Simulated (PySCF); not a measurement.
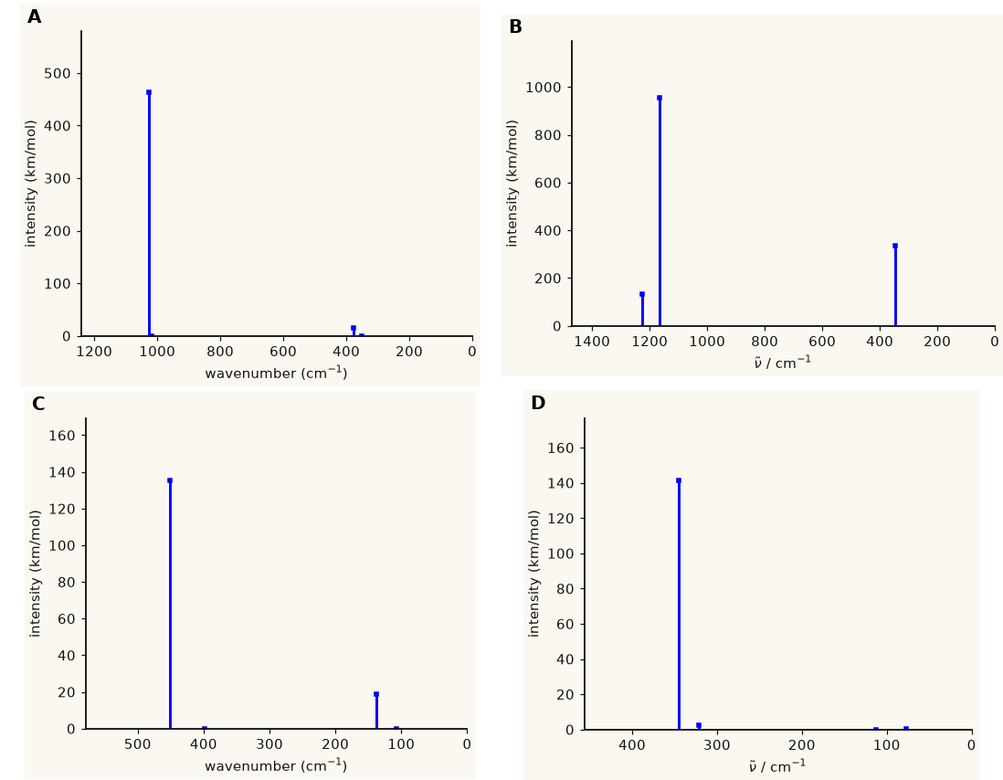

Unscaled harmonic wavenumbers and double-harmonic intensities, PBE0/def2-TZVP (ECP), PySCF, isolated molecule. Structures are the lowest points that the searches found. Degenerate modes count as one line, with their intensities summed.

**Assign the panels.**
1. PI₃, singlet
2. SbCl₄⁺, singlet
3. RuO₄, singlet
4. SrH₂, singlet

A: 3 (most intense lines at 1027.9 cm⁻¹)
B: 4 (most intense lines at 1165.2, 345.1 and 1227.4 cm⁻¹)
C: 2 (most intense lines at 451.5 and 137.6 cm⁻¹)
D: 1 (most intense lines at 344.7 cm⁻¹)

Cost: 4 of the runs behind this (PySCF; inputs of 3 to 5 atoms) took 6.9 to 95 s of wall time each, on 2 to 4 threads of various Arm Neoverse processors. The hosts were shared with other jobs, which can slow a run.
